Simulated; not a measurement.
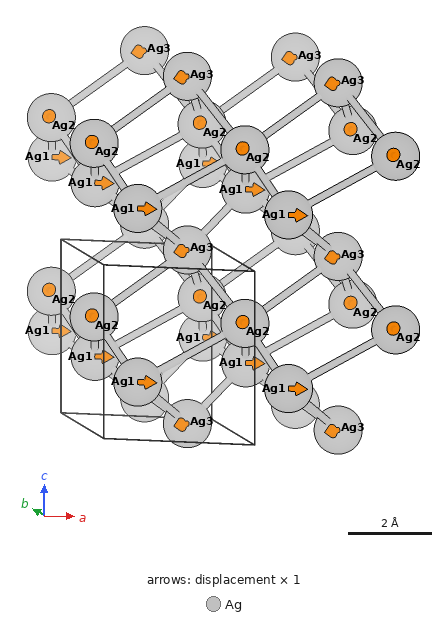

This is a relaxation of solid Ag (built on the trigonal selenium_152 type) (coarse preliminary run). The starting structure is drawn; orange arrows show the displacements (the part carried along by the change of the cell is left out), at their true length.

Style: ball-and-stick. Shown: the cell of the calculation, repeated 2 × 2 × 2 with one cell outlined, slightly off an axis.

Case: trigonal selenium type (P3_121, No. 152).

Theory: DFT PBE, scalar-relativistic, plane waves, PAW.

Input
```yaml
crystal:
  lattice:
    - [3.7816700517, 0.0, 0.0]
    - [-1.8908350259, 3.2750223335, 0.0]
    - [0.0, 0.0, 4.2904312645]
  atoms:
    - { symbol: Ag, position: [0.2254, 0.0, 0.3333333333] }
    - { symbol: Ag, position: [0.0, 0.2254, 0.6666666667] }
    - { symbol: Ag, position: [0.7746, 0.7746, 0.0] }
basis:
  ecutwfc: 420
kpoints:
  mp_grid: { grid: [6, 6, 4] }
hamiltonian:
  xc: pbe
scf:
  occupations: { method: gaussian, width: 0.1 }
  lower_state_search: "off"
output:
  forces: true
  stress: true
  eigenvalues: true
relax:
  adjacent_minimum: "off"
  f_tol: 0.04
  max_steps: 70
  cell: { stress_tol: 0.4 }
```

Q: What happened in the run?

A: The largest moves relative to the cell, 0.50 Å, are those of Ag1, Ag2 and Ag3. Ag3 goes along [−1 −1 0]. The drawn cell changes as follows: a = b 3.782 → 4.628 Å (+22.4 %), c 4.290 → 2.926 Å (−31.8 %); the volume changes by +2.1 %. Near-neighbour distances that change, for instance: Ag1–Ag1 4.290 → 2.926 Å, Ag1–Ag2 2.055 → 2.845 Å, Ag1–Ag2 (another image) 2.976 → 2.844 Å. Among the angles between lasting bonds that change: Ag2–Ag1–Ag3 103.1° → 71.1°, Ag2–Ag1–Ag2 78.9° → 108.9°, Ag2–Ag1–Ag3 99.0° → 71.1°. The space group (tolerance 0.01 Å) goes from P3_121 (No. 152) to R-3m (No. 166). Over 14 accepted moves (16 points after the start) the energy falls by 2847 meV per atom. Largest force component: 16 eV/Å at the start, 0.0021 eV/Å at the end. Pressure: 77.93 GPa at the start and −0.03 GPa at the end. The SCF was repeated twice at an unchanged geometry on a basis and grid sized afresh for the cell, which shifted the energy by 32.4 meV per atom at most. The run took roughly 30 core-seconds on a shared host.
